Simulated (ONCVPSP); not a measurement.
# Pseudopotential generation for Cl: ONCV, PBE

Task: generate the file, and judge it by its errors in other configurations, its logarithmic derivatives, its ghosts and its cutoff.

The numbers are computed with ONCVPSP 4.0.1.1 (patched build) (PBE, scalar-relativistic, spin-unpolarised reference atom).

### 1 The design

The settings as typed:

```json
{"element": "chlorine (Cl, Z = 17)", "type": "optimised norm-conserving Vanderbilt (ONCV)", "frozen core": "[Ne]", "valence charge": "7", "reference configuration": "3s2 3p5", "partial waves": "3s: rc 1.10 bohr, ncon 5, nbas 8, qcut 7 1/bohr, 2 projectors, debl 1.3 Ha; 3p: rc 1.20 bohr, ncon 4, nbas 9, qcut 7 1/bohr, 2 projectors, debl 0.4 Ha; d scattering state at 0.11 Ha: rc 1.15 bohr, ncon 3, nbas 7, qcut 7.1 1/bohr, 3 projectors, debl 3.1 Ha", "local potential": "polynomial inside 1.05 bohr (lpopt 5, dvloc0 -1 Ha)", "core correction": "not asked for"}
```

An earlier all-electron run gives the scale for the radii.

All-electron outer shells of the reference configuration (PBE, scalar-relativistic, ld1.x):

```csv
shell,level (eV),outermost node (bohr),outermost maximum (bohr)
2s,-252.70,0.12,0.36
2p,-191.63,–,0.30
3s,-20.69,0.55,1.29
3p,-8.59,0.53,1.43
```

### 2 Generating the potential

Cl.dat

```
# ATOM AND REFERENCE CONFIGURATION
# atsym  z   nc   nv     iexc    psfile
  Cl 17.00    3    2        4      upf
#
#   n    l    f
    1    0    2.00
    2    0    2.00
    2    1    6.00
    3    0    2.00
    3    1    5.00
#
# PSEUDOPOTENTIAL AND OPTIMIZATION
# lmax
    2
#
#   l,   rc,      ep,       ncon, nbas, qcut
    0    1.10    0.00    5    8    7.00
    1    1.20    0.00    4    9    7.00
    2    1.15    0.11    3    7    7.10
#
# LOCAL POTENTIAL
# lloc, lpopt,  rc(5),   dvloc0
    4    5    1.05   -1.00
#
# VANDERBILT-KLEINMAN-BYLANDER PROJECTORs
# l, nproj, debl
    0    2    1.30
    1    2    0.40
    2    3    3.10
#
# MODEL CORE CHARGE
# icmod, fcfact, rcfact
    0    0.00    0.00
#
# LOG DERIVATIVE ANALYSIS
# epsh1, epsh2, depsh
   -2.00    5.00    0.02
#
# OUTPUT GRID
# rlmax, drl
    6.00    0.01
#
# TEST CONFIGURATIONS
# ncnf
    4
# nvcnf
#   n    l    f
    2
    3    0    2.00
    3    1    4.00
#
    2
    3    0    2.00
    3    1    3.00
#
    2
    3    0    2.00
    3    1    2.00
#
    2
    3    0    2.00
    3    1    4.50
#
```

The run is started by

```bash
$ oncvpsp.x < Cl.dat > Cl.out
```

The output, Cl.out (without the consistency checks and plot data):

```text
ONCVPSP  (Optimized Norm-Conservinng Vanderbilt PSeudopotential)
scalar-relativistic version 4.0.1.1, modified

#   n    l    f        energy (Ha)
    1    0    2.00    -1.0110868E+02
    2    0    2.00    -9.2864454E+00
    2    1    6.00    -7.0422518E+00
    3    0    2.00    -7.6041725E-01
    3    1    5.00    -3.1586689E-01

Reference configufation results
  iterations    23
  all-electron total energy (Ha)   -4.61433302D+02

Begin loop to  construct optimized pseudo wave functions
and semi-local pseudopoentials for all angular momenta

   Wellstate for l =  0  n =  4
     eigenvalue =   0.5396
     asymptotic potential =   1.0396
     half-point radius =  3.6066

Calculating optimized projector #   1

 for l=   0

    Fraction of norm inside rc  0.230373
    Optimizing pswf for qcut=   7.01 a_B^-1,  ecut=  24.57 Ha
    Residual kinetic energy error=  9.62D-03 Ha

    Energy error per electron        Cutoff
         Ha          eV             Ha
         0.01000     0.27211       24.01
         0.00100     0.02721      115.58
         0.00010     0.00272      139.64
         0.00001     0.00027      156.05

Calculating optimized projector #   2

 for l=   0

    Fraction of norm inside rc  0.073224
    Optimizing pswf for qcut=   7.01 a_B^-1,  ecut=  24.57 Ha
    Residual kinetic energy error=  7.64D-04 Ha

    Energy error per electron        Cutoff
         Ha          eV             Ha
         0.01000     0.27211       10.35
         0.00100     0.02721       17.01
         0.00010     0.00272      156.38
         0.00001     0.00027      189.99

   Wellstate for l =  1  n =  4
     eigenvalue =   0.0841
     asymptotic potential =   0.5841
     half-point radius = 13.8522

Calculating optimized projector #   1

 for l=   1

    Fraction of norm inside rc  0.206337
    Optimizing pswf for qcut=   7.00 a_B^-1,  ecut=  24.53 Ha
    Residual kinetic energy error=  4.06D-05 Ha

    Energy error per electron        Cutoff
         Ha          eV             Ha
         0.01000     0.27211        5.25
         0.00100     0.02721       11.56
         0.00010     0.00272       19.61
         0.00001     0.00027      162.33

Calculating optimized projector #   2

 for l=   1

    Fraction of norm inside rc  0.019600
    Optimizing pswf for qcut=   7.00 a_B^-1,  ecut=  24.53 Ha
    Residual kinetic energy error=  3.57D-05 Ha

    Energy error per electron        Cutoff
         Ha          eV             Ha
         0.01000     0.27211        3.24
         0.00100     0.02721        5.55
         0.00010     0.00272       12.08
         0.00001     0.00027       59.23

   Wellstate for l =  2  n =  3
     eigenvalue =   0.1100
     asymptotic potential =   0.6100
     half-point radius = 15.0600

   Wellstate for l =  2  n =  5
     eigenvalue =   3.2100
     asymptotic potential =   3.7100
     half-point radius =  3.1651

   Wellstate for l =  2  n =  6
     eigenvalue =   6.3100
     asymptotic potential =   6.8100
     half-point radius =  2.8660

Calculating optimized projector #   1

 for l=   2

    Fraction of norm inside rc  0.008597
    Optimizing pswf for qcut=   7.09 a_B^-1,  ecut=  25.10 Ha
    Residual kinetic energy error=  1.67D-04 Ha

    Energy error per electron        Cutoff
         Ha          eV             Ha
         0.01000     0.27211        7.24
         0.00100     0.02721       17.60
         0.00010     0.00272       27.89
         0.00001     0.00027      132.74

Calculating optimized projector #   2

 for l=   2

    Fraction of norm inside rc  0.112737
    Optimizing pswf for qcut=   7.09 a_B^-1,  ecut=  25.10 Ha
    Residual kinetic energy error=  1.74D-02 Ha

    Energy error per electron        Cutoff
         Ha          eV             Ha
         0.01000     0.27211       27.31
         0.00100     0.02721       51.68
         0.00010     0.00272      104.00
         0.00001     0.00027      200.97

Calculating optimized projector #   3

 for l=   2

    Fraction of norm inside rc  0.068430
    Optimizing pswf for qcut=   7.09 a_B^-1,  ecut=  25.10 Ha
    Residual kinetic energy error=  6.15D-02 Ha

    Energy error per electron        Cutoff
         Ha          eV             Ha
         0.01000     0.27211       33.50
         0.00100     0.02721       62.97
         0.00010     0.00272      209.34
         0.00001     0.00027      253.16

Construct Vanderbilt / Kleinmman-Bylander projectors

B matrix Hermiticity error, ll=   0
   1   2    7.3189E-05

  Orthonormal projector coefficients -4.0901E+01  6.8721E+00

B matrix Hermiticity error, ll=   1
   1   2    8.0332E-06

  Orthonormal projector coefficients  4.0358E+01  2.9795E+00

B matrix Hermiticity error, ll=   2
   1   2   -2.7517E-05
   1   3    4.4579E-05
   2   3    1.3387E-04

  Orthonormal projector coefficients -1.0911E+02 -6.7806E+00 -2.7510E+00

Pseudoatom total energy  -14.921900

Diagnostic tests using Vanderbilt-Kleinman-Bylander pseudopotentials
  1 or more projectors used as specified by nproj input data

   l    rcore       rmatch      e in        delta e   norm test  slope test

   0   1.1055163   1.1390821  -0.7604173  -0.0000022   1.0000584   1.0000323
   0   1.1055163   1.1390821   0.5395828   0.0000274   1.0001902   1.0001902

   1   1.2020897   1.2385877  -0.3158669   0.0000052   1.0000417   1.0000225
   1   1.2020897   1.2385877   0.0841331   0.0000172   1.0001501   1.0001501

   2   1.1527921   1.1877934   0.1100000   0.0022225   1.0067475   1.0067475
   2   1.1527921   1.1877934   3.2100000  -0.0000933   1.0000940   1.0000940
   2   1.1527921   1.1877934   6.3100000  -0.0000227   1.0003882   1.0003882

 Testing for bound ghosts
   n   l    E NL Schr. Eq   E Basis Diag.   E Cutoff

       0                       -8.311122    212.62  WARNING - GHOST(-)
   1   0       -0.760419       -0.728940    212.62

   2   1       -0.315862       -0.267213    271.87

 Testing for highly-localized positive-energy ghosts
       l    <radius>/rc     E Basis Diag.   E Cutoff

       2        0.502973        0.246647    257.38  WARNING - GHOST(+)

       2        0.540087       80.105937    257.38  WARNING - GHOST(+)

Test configuration 0

   n   l     f        eae           eps        diff
   1   0  2.0000 -101.10868280
   2   0  2.0000   -9.28644538
   2   1  6.0000   -7.04225176
   3   0  2.0000   -0.76041725   -0.76041947   -2.22D-06
   3   1  5.0000   -0.31586689   -0.31586166    5.23D-06

    Total energies and differences
      AE_ref= -4.61433302D+02  AE_tst= -4.61433302D+02  dif=  0.00D+00
      PS_ref= -1.49219004D+01  PS_tst= -1.49219004D+01  dif=  8.88D-15
      PSP excitation error= -8.88D-15

Test configuration 1

   n   l     f        eae           eps        diff
   1   0  2.0000 -101.58997250
   2   0  2.0000   -9.75782389
   2   1  6.0000   -7.51474620
   3   0  2.0000   -1.17943899   -1.17940388    3.51D-05
   3   1  4.0000   -0.71388463   -0.71376871    1.16D-04

    Total energies and differences
      AE_ref= -4.61433302D+02  AE_tst= -4.60923400D+02  dif=  5.10D-01
      PS_ref= -1.49219004D+01  PS_tst= -1.44119937D+01  dif=  5.10D-01
      PSP excitation error= -3.80D-06

Test configuration 2

   n   l     f        eae           eps        diff
   1   0  2.0000 -102.16287788
   2   0  2.0000  -10.31132582
   2   1  6.0000   -8.07035097
   3   0  2.0000   -1.65066312   -1.65023674    4.26D-04
   3   1  3.0000   -1.16439521   -1.16374200    6.53D-04

    Total energies and differences
      AE_ref= -4.61433302D+02  AE_tst= -4.59988241D+02  dif=  1.45D+00
      PS_ref= -1.49219004D+01  PS_tst= -1.34770959D+01  dif=  1.44D+00
      PSP excitation error=  2.57D-04

Test configuration 3

   n   l     f        eae           eps        diff
   1   0  2.0000 -102.81896836
   2   0  2.0000  -10.93703232
   2   1  6.0000   -8.69929363
   3   0  2.0000   -2.16371979   -2.16213155    1.59D-03
   3   1  2.0000   -1.65791535   -1.65584272    2.07D-03

    Total energies and differences
      AE_ref= -4.61433302D+02  AE_tst= -4.58580469D+02  dif=  2.85D+00
      PS_ref= -1.49219004D+01  PS_tst= -1.20704903D+01  dif=  2.85D+00
      PSP excitation error=  1.42D-03

Test configuration 4

   n   l     f        eae           eps        diff
   1   0  2.0000 -101.33708112
   2   0  2.0000   -9.51096942
   2   1  6.0000   -7.26722044
   3   0  2.0000   -0.96249087   -0.96249809   -7.22D-06
   3   1  4.5000   -0.50749013   -0.50746029    2.98D-05

    Total energies and differences
      AE_ref= -4.61433302D+02  AE_tst= -4.61228144D+02  dif=  2.05D-01
      PS_ref= -1.49219004D+01  PS_tst= -1.47167309D+01  dif=  2.05D-01
      PSP excitation error= -1.16D-05
```

It took 4.4 s on 1 thread of Neoverse-V1, shared host.

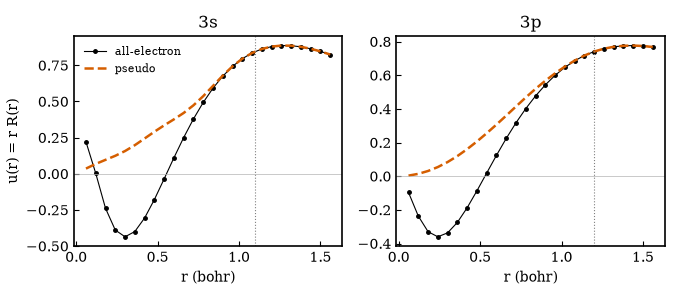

All-electron and pseudo partial waves (3s, 3p), with the matching radii dotted. The curves join 26 sampled radii.

### 3 The configuration tests of the same run

Excitation and ionisation energies from 3s2 3p5, with the error of the potential.

```tsv
valence configuration	charge	ΔE all-electron (eV)	error AE − PS (meV)
3s2 3p4	+1	13.875	-0.1
3s2 3p3	+2	39.322	+7.0
3s2 3p2	+3	77.629	+39
3s2 3p4.5	+0.5	5.583	-0.3
```

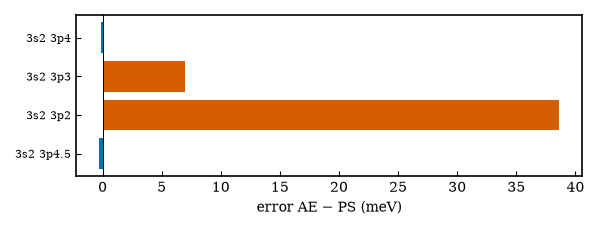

Error of the potential in each test configuration.

### 4 Does it scatter like the atom?

Taken from the files of the generation run. The phase is arctan(r·R′/R) of the radial function R, unwrapped, with energies in Ha. A pole is an energy at which the radial function vanishes at the test radius. The pseudo phase is shifted by a multiple of π to meet the all-electron one at the reference energy. Levels narrower than the energy grid can be missing from the poles. The last column is the largest difference on the grid between −0.5 and +0.5 Ha.

| channel | radius (bohr) | reference (Ha) | poles AE | poles PS | window around the reference with phases within 0.05 rad (Ha) | largest difference near zero (rad) |
| --- | --- | --- | --- | --- | --- | --- |
| s | 1.12 | -0.76 | none | none | the whole range | 0.000 |
| p | 1.22 | -0.32 | none | 4.61 | the whole range | 0.000 |
| d | 1.17 | 0.11 | 4.81 | -0.17, 4.81 | above -0.1 | 3.136 |

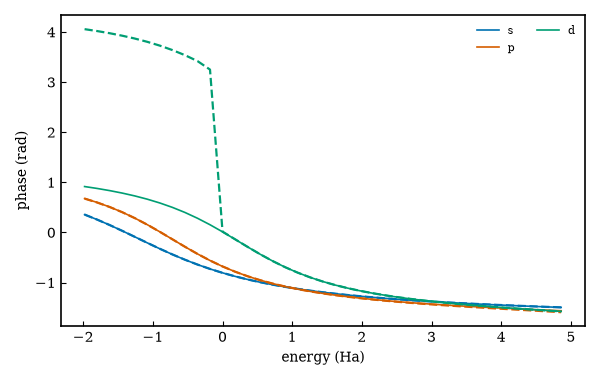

All-electron (solid) and pseudo (dashed) phases against energy.

### 5 Convergence and ghost test

Read off the output, the cutoffs (Ha) at which the residual kinetic energy of the hardest occupied pseudo-wave falls to 1 and 0.1 mHa per electron: 116 Ha and 140 Ha.

The program's own ghost test: GHOST(-) flagged for s at -226.2 eV; GHOST(+) flagged for d at 6.7 eV, d at 2179.8 eV.

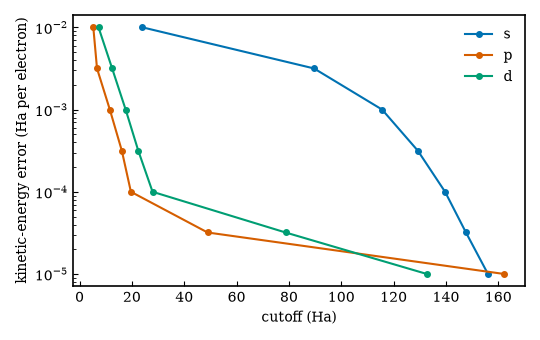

Convergence profile of the first projector's wave in each channel.

### 6 Summary of results

```
                                                quantity                    value
  cutoffs for 1 and 0.1 mHa per electron, occupied waves        116 Ha and 140 Ha
                                            bound ghosts          s at -226.16 eV
                                          GHOST(+) flags  d at 7 eV, d at 2180 eV
                            largest test error (AE − PS)     +39 meV, for 3s2 3p2
largest phase difference near zero energy, channels read                3.136 rad
```

A bound ghost (s) makes it unfit for use: electrons can fall into a state that the atom doesn't have. By total energies transferability is fair: the largest error is 39 meV on 77.6 eV, for 3s2 3p2. That test lies far up in energy; among those under 40 eV, nearer to bonding, the largest error is 7.0 meV. It counts as very hard, with 116 Ha needed at the looser tolerance. At the looser tolerance the 3s wave is the slowest; 3p needs 12 Ha. Of the channels read, d scatters worst near zero energy, by up to 3.14 rad. A step near π is an extra or missing state, not a misfit of shape. The pseudo curves have a pole with no partner nearby in the atom's: d at -0.17 Ha. The program also flags highly localised states, GHOST(+) (d).
